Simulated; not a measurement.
System: the U³⁹⁺ ion, configuration [Kr] 4d10 4f7 (4f5/2: 6, 4f7/2: 1). Theory: Dirac Kohn-Sham, BLYP, spin-unpolarised, spherical densities, point nucleus (computed with the in-house radial solver).

```
Z 92
configuration [Kr] 4d10 4f7
relativity Dirac
functional b88,lyp
spin unpolarised
j_filling energy
nucleus point
c 137.035999084
```

Wanted: the large and small radial components of the 4d3/2 spinor.

The spinor has κ = 2: the large component has l = 2 and 1 radial node (r = 0.159 bohr), the small one has l = 1. The small component carries 0.33 % of the norm; ⟨r⟩ = 0.328 bohr and the eigenvalue is −2100 eV.

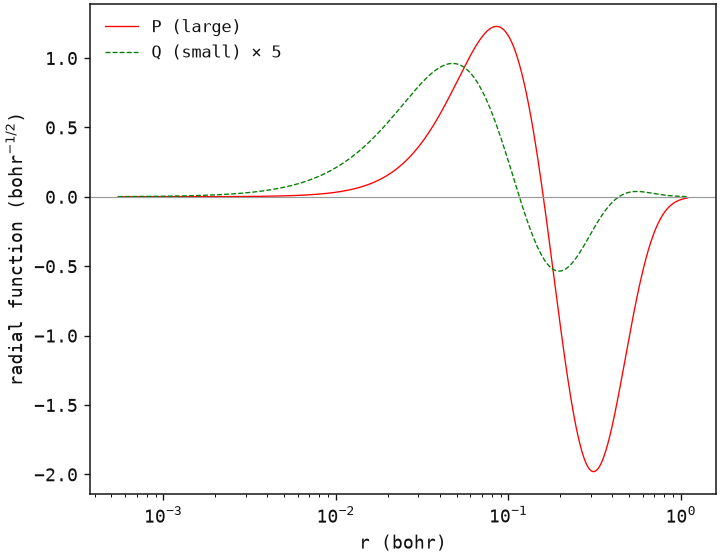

The run behind this took 0.12 s of wall time on one thread (processor not recorded).
